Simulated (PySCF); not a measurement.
**Run report: C$_{9}$H$_{7}$ (charge −1), excited-state calculation**

System: C$_{9}$H$_{7}$, charge −1, SMILES c1ccc2[cH-]ccc2c1.
Method: TDA HCTH407/ANO-RCC-VDZP, vertical, gas phase, core orbitals frozen in the response (PySCF 2.14.0).

The geometry comes from this level: GFN2-xTB. It belongs to a series of runs on one base structure; here: HCTH407/ANO-RCC-VDZP; 3 states, TDA.

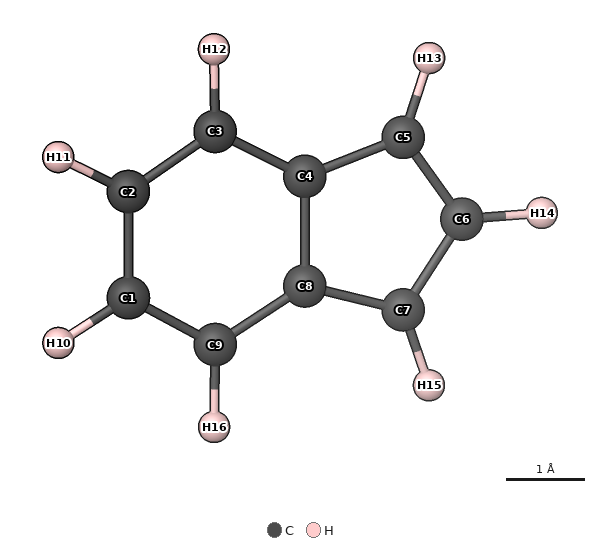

**Figure 1.** The structure as given in the input (ball-and-stick view, seen at a tilt; atoms are numbered from 1 in the order of the input).

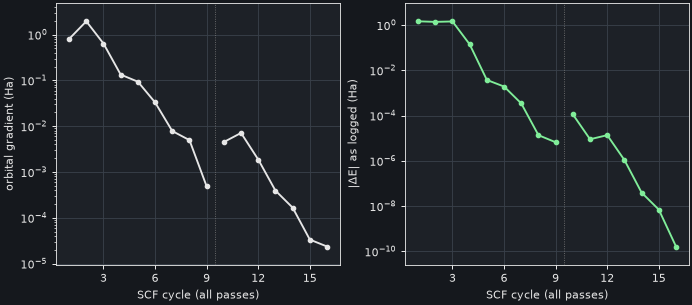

**Figure 2.** Convergence of the self-consistent field: orbital gradient and size of the energy change against the SCF cycle. The dotted line marks the change from a coarse to the final integration grid. The first 9 cycles use a coarse grid, the final grid takes over at cycle 10, and the field converges after 16 cycles in all.

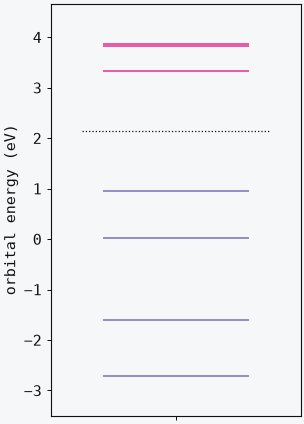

**Figure 3.** Orbital energies near the frontier; the dotted line parts filled from empty levels, and levels within 0.02 eV of each other stand side by side. Highest filled 0.95 eV, lowest empty 3.33 eV, 2.38 eV apart.

These pictures come from the run below.

## The input
```
{"job": {"kind": "uv", "xc": "HCTH407", "basis": "ANO-RCC-VDZP", "nstates": 3, "ntriplets": 2, "tda": true}, "charge": -1, "multiplicity": 1}
C     -2.134357    -0.540413    -0.024436
C     -2.025012     0.838740     0.213661
C     -0.793583     1.448543     0.281301
C      0.367213     0.690413     0.109583
C      1.732093     1.003199     0.119828
C      2.439043    -0.173909    -0.113160
C      1.554076    -1.237480    -0.272186
C      0.254242    -0.733600    -0.138438
C     -1.012995    -1.318154    -0.198531
H     -3.123815    -0.990041    -0.070235
H     -2.932576     1.424160     0.345260
H     -0.725566     2.519132     0.467273
H      2.163581     1.982308     0.279134
H      3.520462    -0.250321    -0.163131
H      1.823799    -2.267577    -0.465152
H     -1.114202    -2.386055    -0.382182
```

The first line tells a small driver script what to run in PySCF; the rest is the geometry in Å.

Run as:
```bash
OMP_NUM_THREADS=1 python <driver script> task.json out
```

## Log
```
coarse grid: 14120 points
cycle   1  E = -347.0431185589  dE =  1.458e+00  |g| = 8.010e-01  |ddm| = 5.998e+00
cycle   2  E = -345.6694723192  dE =  1.374e+00  |g| = 1.947e+00  |ddm| = 9.056e+00
cycle   3  E = -347.1050741593  dE = -1.436e+00  |g| = 6.363e-01  |ddm| = 8.800e+00
cycle   4  E = -347.2449750233  dE = -1.399e-01  |g| = 1.336e-01  |ddm| = 9.711e-01
cycle   5  E = -347.2487006597  dE = -3.726e-03  |g| = 9.349e-02  |ddm| = 2.675e-01
cycle   6  E = -347.2506054741  dE = -1.905e-03  |g| = 3.304e-02  |ddm| = 1.416e-01
cycle   7  E = -347.2509473872  dE = -3.419e-04  |g| = 7.832e-03  |ddm| = 5.952e-02
cycle   8  E = -347.2509609071  dE = -1.352e-05  |g| = 4.959e-03  |ddm| = 1.535e-02
cycle   9  E = -347.2509674826  dE = -6.576e-06  |g| = 4.841e-04  |ddm| = 5.581e-03
final grid: 138480 points
cycle  10  E = -347.2302762088  dE = -1.123e-04  |g| = 4.512e-03  |ddm| = 6.971e-02
cycle  11  E = -347.2302672749  dE =  8.934e-06  |g| = 7.117e-03  |ddm| = 1.488e-02
cycle  12  E = -347.2302808130  dE = -1.354e-05  |g| = 1.867e-03  |ddm| = 1.092e-02
cycle  13  E = -347.2302818871  dE = -1.074e-06  |g| = 3.924e-04  |ddm| = 3.167e-03
cycle  14  E = -347.2302819261  dE = -3.896e-08  |g| = 1.664e-04  |ddm| = 6.542e-04
cycle  15  E = -347.2302819330  dE = -6.916e-09  |g| = 3.343e-05  |ddm| = 2.162e-04
cycle  16  E = -347.2302819332  dE = -1.621e-10  |g| = 2.360e-05  |ddm| = 7.296e-05
converged SCF energy = -347.2302819332

Static polarisability (au): isotropic 103.494, principal 45.718 112.030 152.735

Singlet excitations
state   eV       nm        f      main configurations
  1   2.3749    522.1   0.00000   H->L 1.00
  2   2.8643    432.9   0.00000   H->L+1 1.00
  3   2.9181    424.9   0.00028   H->L+2 1.00

Triplet excitations (Tamm-Dancoff, eV): 2.4101 2.7950
```

## Summary

- outcome: converged
- total energy: −347.230282 hartree
- HOMO: 0.95 eV
- LUMO: 3.33 eV
- mean polarisability: 103.49 a.u.
- lowest singlet excitation: 2.37 eV
- hardware: 1 CPU thread, shared host
- wall time: 1.8 min
- peak memory: 0.76 GiB

## Remarks

Settings chosen away from the usual ones: HCTH407/ANO-RCC-VDZP; 3 states, TDA. The basis has no diffuse functions, and an anion's excited states can lie above the energy that detaches an electron; such roots aren't bound states. The highest filled orbital lies above zero: either the extra electron isn't bound at this level, or the self-interaction error of the functional lifts the level.

Hardware used: one thread of Arm Neoverse V1. The machine was shared with other jobs.
